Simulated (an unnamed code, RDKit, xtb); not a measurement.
# C5H10B2O: ranking a sample of isomers, part 2 of 2

A sample of isomers of C5H10B2O is drawn. Aim: find which of them has the lowest free energy at 298.15 K, then its properties. The sample is small against all isomers, and the most stable one of this formula need not be in it.

xtb, the unnamed code and PySCF; isolated molecules.

## Step 10: c149c at MP2/def2-TZVPP

input.yaml reads:

```yaml
crystal:
  periodic: [false, false, false]
  atoms:
    - {symbol: C, position_ang: [0.769272, 0.330776, -0.513006]}
    - {symbol: C, position_ang: [-0.242124, 1.507337, -0.576631]}
    - {symbol: C, position_ang: [-1.584901, 0.825397, -0.450177]}
    - {symbol: C, position_ang: [-1.490846, -0.501372, -0.597100]}
    - {symbol: C, position_ang: [-0.069714, -0.948921, -0.846012]}
    - {symbol: B, position_ang: [2.768383, 2.633691, -2.708171]}
    - {symbol: B, position_ang: [2.112361, 0.432981, -1.328000]}
    - {symbol: O, position_ang: [2.446381, 1.534671, -2.022370]}
    - {symbol: H, position_ang: [3.389284, 3.508113, -2.150129]}
    - {symbol: H, position_ang: [2.429680, 2.718488, -3.865564]}
    - {symbol: H, position_ang: [2.900849, -0.487756, -1.351432]}
    - {symbol: H, position_ang: [1.083798, 0.216790, 0.543823]}
    - {symbol: H, position_ang: [-0.184922, 2.060846, -1.534738]}
    - {symbol: H, position_ang: [-0.063025, 2.257510, 0.212702]}
    - {symbol: H, position_ang: [-2.519535, 1.374162, -0.304736]}
    - {symbol: H, position_ang: [-2.336641, -1.194558, -0.593199]}
    - {symbol: H, position_ang: [0.046296, -1.274087, -1.899165]}
    - {symbol: H, position_ang: [0.229858, -1.815096, -0.232207]}
basis:
  gaussian: {orbitals: def2-TZVPP}
magnetization: {spin_polarized: false}
correlation: {method: mp2, frozen_orbitals: {B: 1, O: 1, C: 1, H: 0}}
```

Command:

```
$ dft run input.yaml --threads 4 --pin off --max-ram 7830MiB --events-out events.jsonl --progress --plain --runs-dir runs
```

What it wrote:

```text
Warning: RAYON_NUM_THREADS=4 ignored (pool sized by the plan → 4); use --threads N
Functional definition: HF
  name "HF"
  exchange = exact_x
  correlation = 0
2315 factors; integrals over basis functions are off by at most 9.7e-4 eV
mean field evaluation 1: about -8689.2673 eV, gradient 4.9e1 eV
mean field evaluation 2: about -8689.6194 eV, gradient 4.9e1 eV
mean field evaluation 4: about -8695.7761 eV, gradient 6.0e0 eV
mean field evaluation 8: about -8695.8878 eV, gradient 3.5e-1 eV
mean field -8695.88826007 eV, -319.5679992727 hartree, gradient 1.0e-6 eV, S^2 0.000000; 0 other end points of the search recorded, 0 dependent functions left out
8 core orbitals not correlated: weight in the atoms' cores, before any rotation towards them, 1.000 or more for the frozen orbitals, at most 0.000 for the correlated occupied ones
reference -8695.88826007 eV, -319.5679992727 hartree; 21, 21 occupied and 359, 359 virtual orbitals, 2315 factors
second order -34.04802320 eV of doubles, -0.00000000 eV of singles
Total energy: -8729.93628327 eV, -320.8192410467 hartree
```

It took 14 s on 4 threads of Arm Neoverse V1, shared host; peak memory 1.6 GiB.

## Step 11: c398c at CCSD(T)/def2-SVP

input.yaml reads:

```yaml
crystal:
  periodic: [false, false, false]
  atoms:
    - {symbol: C, position_ang: [4.152617, 0.815456, -0.165782]}
    - {symbol: C, position_ang: [2.980266, 0.166897, -0.735485]}
    - {symbol: C, position_ang: [1.996498, -0.376109, -1.213173]}
    - {symbol: C, position_ang: [-2.605613, 0.379698, -1.281216]}
    - {symbol: C, position_ang: [-2.078135, 1.338874, -2.351976]}
    - {symbol: B, position_ang: [0.801456, -1.079158, -1.851902]}
    - {symbol: B, position_ang: [-1.661570, -0.792982, -0.818988]}
    - {symbol: O, position_ang: [-0.431642, -0.956216, -1.332862]}
    - {symbol: H, position_ang: [3.924532, 1.293984, 0.800695]}
    - {symbol: H, position_ang: [4.537095, 1.593392, -0.846496]}
    - {symbol: H, position_ang: [4.965735, 0.088477, -0.003587]}
    - {symbol: H, position_ang: [0.935597, -1.764148, -2.839427]}
    - {symbol: H, position_ang: [-2.020406, -1.591417, 0.020977]}
    - {symbol: H, position_ang: [-2.891341, 0.930564, -0.362277]}
    - {symbol: H, position_ang: [-3.558367, -0.087889, -1.601663]}
    - {symbol: H, position_ang: [-1.155507, 1.844061, -2.022282]}
    - {symbol: H, position_ang: [-1.837545, 0.807146, -3.287325]}
    - {symbol: H, position_ang: [-2.810954, 2.123292, -2.600922]}
basis:
  gaussian:
    orbitals: def2-SVP
correlation:
  method: ccsd_t
  frozen_orbitals: {B: 1, O: 1, C: 1, H: 0}
```

Command:

```
$ dft run input.yaml --threads 4 --pin off --max-ram 7830MiB --events-out events.jsonl --progress --plain --runs-dir runs
```

What it wrote (excerpt; [...] marks lines left out):

```text
Warning: RAYON_NUM_THREADS=4 ignored (pool sized by the plan → 4); use --threads N
Functional definition: HF
  name "HF"
[...]
1667 factors; integrals over basis functions are off by at most 1.1e-3 eV
[...]
mean field -8686.20373347 eV, -319.2120994845 hartree, gradient 1.8e-6 eV, S^2 0.000000; 0 other end points of the search recorded, 0 dependent functions left out
8 core orbitals not correlated: weight in the atoms' cores, before any rotation towards them, 1.000 or more for the frozen orbitals, at most 0.000 for the correlated occupied ones
reference -8686.20373347 eV, -319.2120994845 hartree; 21, 21 occupied and 133, 133 virtual orbitals, 1667 factors
second order -27.68682861 eV of doubles, -0.00000000 eV of singles
cycle   1  -28.70325290 eV  change    -1.0e0 eV  update   1.3e-1
[...]
cycle  10  -29.72783539 eV  change    2.7e-5 eV  update   1.9e-5
perturbative correction -1.00977031 eV, -0.0371083744 hartree
Total energy: -8716.94133916 eV, -320.3416856591 hartree
```

Wall time 60 s (4 threads of Arm Neoverse V1, shared host); peak memory 1.8 GiB.

For c979c the log finds that unrestricted Hartree-Fock orbitals lie lower, a sign to watch the closed-shell reference there.

## Step 12: Free energies and the winner

Energies in kcal/mol from c149c; G adds the thermal terms to the CCSD(T)/def2-SVP + MP2/def2-TZVPP - MP2/def2-SVP energy. The columns left of the relaxed level are at the tight-binding geometries.

```tsv
label	SMILES	spin	GFN2-xTB	HF/STO-3G	r2SCAN-D4/def2-SVP	B3LYP/def2-SVP	HF/def2-SVP	MP2/def2-SVP	CCSD(T)/def2-SVP + MP2/def2-TZVPP - MP2/def2-SVP	G	share at equilibrium	T1
c149c	BOBC1CC=CC1	singlet	0.0	0.0	0.0	0.0	0.0	0.0	0.0	0.0	97.6 %	0.013
c398c	CC#CBOBCC	singlet	25.0	16.2	6.2	2.2	2.0	5.4	6.0	2.6	1.3 %	0.014
c072c	BOB(C#CC)CC	singlet	25.2	16.8	7.2	3.4	2.7	5.5	6.2	2.6	1.1 %	0.014
c979c	BOB/C=C\CC=C	singlet	27.4	43.7	16.3	11.3	11.2	17.3	14.0	10.8	< 0.1 %	0.014
```

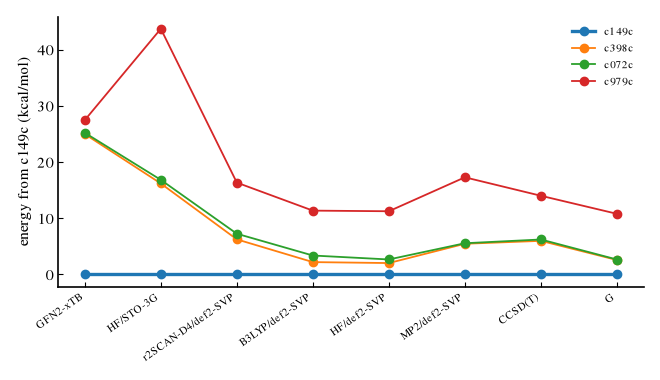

The finalists at each level, measured from c149c.

Lowest found: c149c, `BOBC1CC=CC1`, a singlet. Some bond lengths: C1–C2 1.553 Å, C2–C3 1.511 Å, C3–C4 1.338 Å, C1–C5 1.566 Å, C4–C5 1.511 Å, C1–B7 1.574 Å, B6–O8 1.335 Å, B7–O8 1.344 Å, B6–H9 1.209 Å, B6–H10 1.209 Å, B7–H11 1.212 Å, C1–H12 1.109 Å, C2–H13 1.108 Å, C2–H14 1.104 Å, C3–H15 1.094 Å, C4–H16 1.094 Å. Some angles: C1–C2–C3 103.5°, C2–C1–C5 105.2°, C2–C1–B7 119.0°, C5–C1–B7 113.6°, C2–C3–C4 112.1°, C3–C4–C5 112.2°, C1–C5–C4 103.1°, C1–B7–O8 122.2°, B6–O8–B7 179.5°, C1–C2–H13 112.4°.

```xyz
18

C     0.7693    0.3308   -0.5130
C    -0.2421    1.5073   -0.5766
C    -1.5849    0.8254   -0.4502
C    -1.4908   -0.5014   -0.5971
C    -0.0697   -0.9489   -0.8460
B     2.7684    2.6337   -2.7082
B     2.1124    0.4330   -1.3280
O     2.4464    1.5347   -2.0224
H     3.3893    3.5081   -2.1501
H     2.4297    2.7185   -3.8656
H     2.9008   -0.4878   -1.3514
H     1.0838    0.2168    0.5438
H    -0.1849    2.0608   -1.5347
H    -0.0630    2.2575    0.2127
H    -2.5195    1.3742   -0.3047
H    -2.3366   -1.1946   -0.5932
H     0.0463   -1.2741   -1.8992
H     0.2299   -1.8151   -0.2322
```

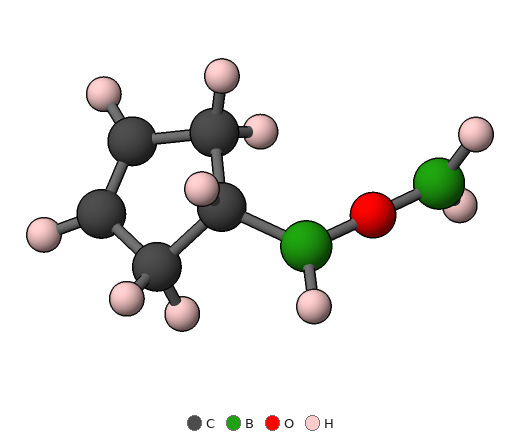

The lowest structure found, seen from a chosen angle (carbon dark grey, boron green, oxygen red, hydrogen pink).

## Step 13: Results

What follows sums up all 2 parts.

| quantity | value |
| --- | --- |
| lowest structure found | BOBC1CC=CC1, singlet |
| next finalist | CC#CBOBCC, singlet, 2.6 kcal/mol higher in G |
| share at equilibrium, among the finalists | 97.6 % |
| funnel | 49 starts, 41 minima at GFN2-xTB, 12 screening runs, 4 relaxed, 4 ranked |

What this shows: The lowest structure found is `BOBC1CC=CC1`. The margin, 2.6 kcal/mol, is modest. GFN2-xTB, HF/STO-3G, r2SCAN-D4/def2-SVP, B3LYP/def2-SVP, HF/def2-SVP and MP2/def2-SVP already put its bonding pattern lowest among the structures in one piece. 9 minima inside the window were never screened. The search is not exhaustive (a finite list of starts, one conformer a finalist), so a lower isomer can't be ruled out. Only 14 drawn patterns were tried, so whole families of isomers are missing, and the result ranks this sample alone. The lowest isomer need not be the one that is made and kept in a bottle, which depends on barriers.
